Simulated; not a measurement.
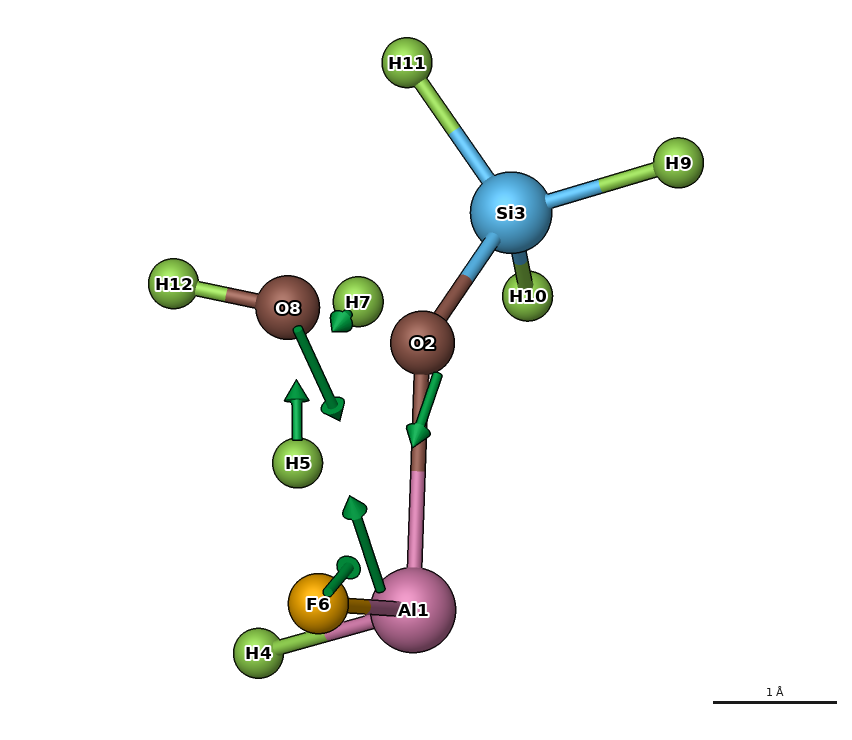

Arrows show the forces on the atoms, 0.4 Å of arrow for 1 eV/Å; forces under a tenth of the largest aren't drawn. The species is neutral and a spin doublet. Level of theory: PBE0-D4/def2-SVP.

List the force components in the frame of the picture (x right, y up, z towards the viewer), in eV/Å.

```tsv
atom	Fx	Fy	Fz
Al1	−0.64	1.93	1.74
O2	−0.52	−1.51	0.95
Si3	−0.01	−0.01	−0.03
H4	0.01	−0.02	0.01
H5	−0.02	1.26	−0.22
F6	0.58	0.70	−1.51
H7	−0.34	−0.39	0.56
O8	0.87	−1.90	−1.58
H9	−0.02	0.01	0.03
H10	−0.02	0.00	0.02
H11	0.03	−0.06	0.03
H12	0.07	−0.02	0.01
```

Time and hardware: the PBE0-D4/def2-SVP run behind this (12 atoms in its input) needed 2.6 min on 2 threads of AMD EPYC 7R13. The host was shared with other jobs. The program was a development build.
